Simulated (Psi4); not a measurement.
**Single-point calculation of CHF$_{2}$**

- system: CHF$_{2}$, multiplicity 2
- method: MP2/cc-pVDZ-DK, ROHF, sfX2C (Psi4 1.11)

The geometry comes from this level: PBE0-D4/def2-TZVP.

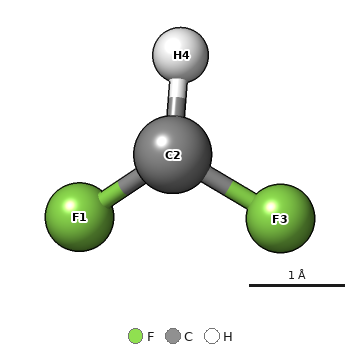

**Figure 1.** The structure (ball-and-stick view, seen at a tilt; atoms are numbered from 1 in the order of the input).

## Input (job.dat)
```
memory 1600 MB

molecule {
  0 2
  F     -2.28316710     0.50002153    -0.26777419
  C      0.07294343     0.11980864     0.46184906
  F      0.81844038    -2.20493244    -0.05593589
  H      1.39178329     1.58491330    -0.13813898
  units au
}

set reference rohf
set freeze_core true
set mp2_type df
set relativistic x2c

energy_value, wavefunction = energy('mp2/cc-pVDZ-DK', return_wfn=True)
```

Command:
```bash
psi4 job.dat job.out -n 1
```

## Output
```
Psi4 1.11 release

Relativistic analytic gradients are not implemented yet, re-routing to finite differences.
    SCF Algorithm Type (re)set to DF.

   => Loading Basis Set <=

    Name: CC-PVDZ-DK
    Role: ORBITAL
    Keyword: BASIS

         ---------------------------------------------------------
                                   SCF
                             ROHF Reference
                        1 Threads,   1525 MiB Core
         ---------------------------------------------------------

  ==> Geometry <==

    Molecular point group: c1
    Full point group: C1

    Geometry (in Bohr), charge = 0, multiplicity = 2:

       Center              X                  Y                   Z               Mass
    ------------   -----------------  -----------------  -----------------  -----------------
         F           -1.782242519808     1.075568594367    -0.253128347264    18.998403162730
         C            0.573868010192     0.695355704367     0.476494902736    12.000000000000
         F            1.319364960192    -1.629385375633    -0.041290047264    18.998403162730
         H            1.892707870192     2.160460364367    -0.123493137264     1.007825032230

  Running in c1 symmetry.

  Rotational constants: A =      2.26478  B =      0.36994  C =      0.32283 [cm^-1]
  Rotational constants: A =  67896.54123  B =  11090.50307  C =   9678.14721 [MHz]
  Nuclear repulsion =   70.538268483602025

  Charge       = 0
  Multiplicity = 2
  Electrons    = 25
  Nalpha       = 13
  Nbeta        = 12

  ==> Algorithm <==

  SCF Algorithm Type is DF.
  DIIS enabled.
  MOM disabled.
  Fractional occupation disabled.
  Guess Type is SAD.
  Energy threshold   = 1.00e-08
  Density threshold  = 1.00e-08
  Integral threshold = 1.00e-12

  ==> Primary Basis <==

  Basis Set: CC-PVDZ-DK
    Blend: CC-PVDZ-DK
    Number of shells: 21
    Number of basis functions: 47
    Number of Cartesian functions: 50
    Spherical Harmonics?: true
    Max angular momentum: 2

   => Loading Basis Set <=

    Name: (CC-PVDZ-DK AUX)
    Role: JKFIT
    Keyword: DF_BASIS_SCF

   => Loading Basis Set <=

    Name: (CC-PVDZ-DK AUX)
    Role: DECON
    Keyword: BASIS_RELATIVISTIC

  ==> Integral Setup <==

  DFHelper Memory: AOs need 0.005 GiB; user supplied 1.118 GiB.
  SCF_SUBTYPE=INCORE selected. In-core MEM_DF algorithm will be used.
  Using in-core AOs.

  ==> MemDFJK: Density-Fitted J/K Matrices <==

    J tasked:                   Yes
    K tasked:                   Yes
    wK tasked:                   No
    Memory [MiB]:              1144
    Algorithm:                 Core
    Schwarz Cutoff:           1E-12
    Mask sparsity (%):       0.0000
    Fitting Condition:        1E-10

   => Auxiliary Basis Set <=

  Basis Set: (CC-PVDZ-DK AUX)
    Blend: DEF2-UNIVERSAL-JKFIT
    Number of shells: 81
    Number of basis functions: 247
    Number of Cartesian functions: 295
    Spherical Harmonics?: true
    Max angular momentum: 4

 OEINTS: Using relativistic (X2C) overlap, kinetic, and potential integrals.
         ------------------------------------------------------------
         Spin-Free X2C Integrals at the One-Electron Level (SFX2C-1e)
         ------------------------------------------------------------

  ==> X2C Options <==

    Computational Basis: CC-PVDZ-DK
    X2C Basis: (CC-PVDZ-DK AUX)
    The X2C Hamiltonian will be computed in the X2C Basis

    Comparing only 47 out of 85 elements of H_Dirac

    The 1-norm of |H_X2C - H_Dirac| is: 20.453117139196

    WARNING: The X2C and Dirac Hamiltonians have substatially different eigenvalues!
             This is probably caused by the recontraction of the basis set.

  Minimum eigenvalue in the overlap matrix is 2.3053113467E-02.
  Reciprocal condition number of the overlap matrix is 6.4354314808E-03.
    Using symmetric orthogonalization.

  ==> Pre-Iterations <==

  SCF Guess: Superposition of Atomic Densities via on-the-fly atomic UHF (no occupation information).

   -------------------------
    Irrep   Nso     Nmo
   -------------------------
     A         47      47
   -------------------------
    Total      47      47
   -------------------------

  ==> Iterations <==

                           Total Energy        Delta E     RMS |[F,P]|

   @DF-ROHF iter SAD:  -236.84366534183985   -2.36844e+02   0.00000e+00
   @DF-ROHF iter   1:  -237.41529404668572   -5.71629e-01   4.99103e-03 DIIS
   @DF-ROHF iter   2:  -237.44920815208454   -3.39141e-02   2.79771e-03 DIIS
   @DF-ROHF iter   3:  -237.46083102993893   -1.16229e-02   6.09069e-04 DIIS
   @DF-ROHF iter   4:  -237.46177253152294   -9.41502e-04   1.28861e-04 DIIS
   @DF-ROHF iter   5:  -237.46182723869791   -5.47072e-05   2.93333e-05 DIIS
   @DF-ROHF iter   6:  -237.46183037582793   -3.13713e-06   7.09714e-06 DIIS
   @DF-ROHF iter   7:  -237.46183059071856   -2.14891e-07   1.70505e-06 DIIS
   @DF-ROHF iter   8:  -237.46183060450286   -1.37843e-08   3.37614e-07 DIIS
   @DF-ROHF iter   9:  -237.46183060502372   -5.20856e-10   9.61992e-08 DIIS
   @DF-ROHF iter  10:  -237.46183060506937   -4.56453e-11   2.11119e-08 DIIS
   @DF-ROHF iter  11:  -237.46183060507136   -1.98952e-12   4.62949e-09 DIIS
  Energy and wave function converged.

  ==> Post-Iterations <==

    Orbital Energies [Eh]
    ---------------------

    Doubly Occupied:

       1A    -26.357004     2A    -26.356984     3A    -11.409408
       4A     -1.690948     5A     -1.629354     6A     -0.941239
       7A     -0.790673     8A     -0.776253     9A     -0.735692
      10A     -0.672845    11A     -0.645407    12A     -0.610023

    Singly Occupied:

      13A     -0.132766

    Virtual:

      14A      0.208566    15A      0.331131    16A      0.370990
      17A      0.643236    18A      0.699012    19A      0.721986
      20A      0.742667    21A      0.921799    22A      1.238749
      23A      1.270301    24A      1.342156    25A      1.349751
      26A      1.530707    27A      1.534768    28A      1.617865
      29A      1.626513    30A      1.659897    31A      1.895447
      32A      1.904986    33A      2.044747    34A      2.125417
      35A      2.536887    36A      2.552889    37A      2.784320
      38A      3.941528    39A      3.948317    40A      3.954687
      41A      3.980891    42A      4.018225    43A      4.184134
      44A      4.292713    45A      4.412832    46A      4.521863
      47A      4.535688

    Final Occupation by Irrep:
              A
    DOCC [    12 ]
    SOCC [     1 ]
    NA   [    13 ]
    NB   [    12 ]

  @DF-ROHF Final Energy:  -237.46183060507136

   => Energetics <=

    Nuclear Repulsion Energy =             70.5382684836020246
    One-Electron Energy =                -470.3292080573234557
    Two-Electron Energy =                 162.3291089686500754
    Total Energy =                       -237.4618306050713272

Computation Completed

Properties will be evaluated at   0.000000,   0.000000,   0.000000 [a0]

Properties computed using the SCF density matrix

 Multipole Moments:

 ------------------------------------------------------------------------------------
     Multipole            Electronic (a.u.)      Nuclear  (a.u.)        Total (a.u.)
 ------------------------------------------------------------------------------------

 L = 1.  Multiply by 2.5417464519 to convert [e a0] to [Debye]
 Dipole X            :         -0.7371727            1.1700179            0.4328452
 Dipole Y            :         -0.8470126            1.3482436            0.5012310
 Dipole Z            :         -0.0234596            0.0857107            0.0622512
 Magnitude           :                                                    0.6651787

 ------------------------------------------------------------------------------------

	total time  =          0 seconds =       0.00 minutes

  //>>>>>>>>>>>>>>>>>>>>>>>>>>>>>>>>>>>//
  //               DFMP2               //
  //<<<<<<<<<<<<<<<<<<<<<<<<<<<<<<<<<<<//

   => Loading Basis Set <=

    Name: (CC-PVDZ-DK AUX)
    Role: RIFIT
    Keyword: DF_BASIS_MP2

	 --------------------------------------------------------
	                          DF-MP2
	      2nd-Order Density-Fitted Moller-Plesset Theory
	          ROHF-MBPT(2) Wavefunction,   1 Threads

	 --------------------------------------------------------

	 --------------------------------------------------------
	                 NBF =    47, NAUX =   479
	 --------------------------------------------------------
	   CLASS    FOCC     OCC    AOCC    AVIR     VIR    FVIR
	   ALPHA       3      13      10      34      34       0
	    BETA       3      12       9      35      35       0
	 --------------------------------------------------------

	-----------------------------------------------------------
	 ==================> DF-MP2 Energies <====================
	-----------------------------------------------------------
	 Reference Energy          =    -237.4618306050713556 [Eh]
	 Singles Energy            =      -0.0017699979876459 [Eh]
	 Same-Spin Energy          =      -0.1308351259040729 [Eh]
	 Opposite-Spin Energy      =      -0.3534070628879725 [Eh]
	 Correlation Energy        =      -0.4860121867796913 [Eh]
	 Total Energy              =    -237.9478427918510590 [Eh]
	-----------------------------------------------------------
	 ================> DF-SCS-MP2 Energies <==================
	-----------------------------------------------------------
	 SCS Same-Spin Scale       =       0.3333333333333333 [-]
	 SCS Opposite-Spin Scale   =       1.2000000000000000 [-]
	 SCS Same-Spin Energy      =      -0.0436117086346910 [Eh]
	 SCS Opposite-Spin Energy  =      -0.4240884754655669 [Eh]
	 SCS Correlation Energy    =      -0.4694701820879038 [Eh]
	 SCS Total Energy          =    -237.9313007871592731 [Eh]
	-----------------------------------------------------------

	total time  =          0 seconds =       0.00 minutes

    Psi4 run time: 0:00:01.03
```

## Key numbers

- outcome: converged
- total energy: −237.947843 hartree
- SCF energy: −237.461831 hartree
- MP2 energy: −237.947843 hartree
- correlation energy: −0.486012 hartree
- basis functions: 47
- hardware: 1 thread of Intel Xeon @ 2.90GHz (Ice Lake), 64 GiB of memory available, shared host
- wall time: 2.3 s
- peak memory: 0.18 GiB
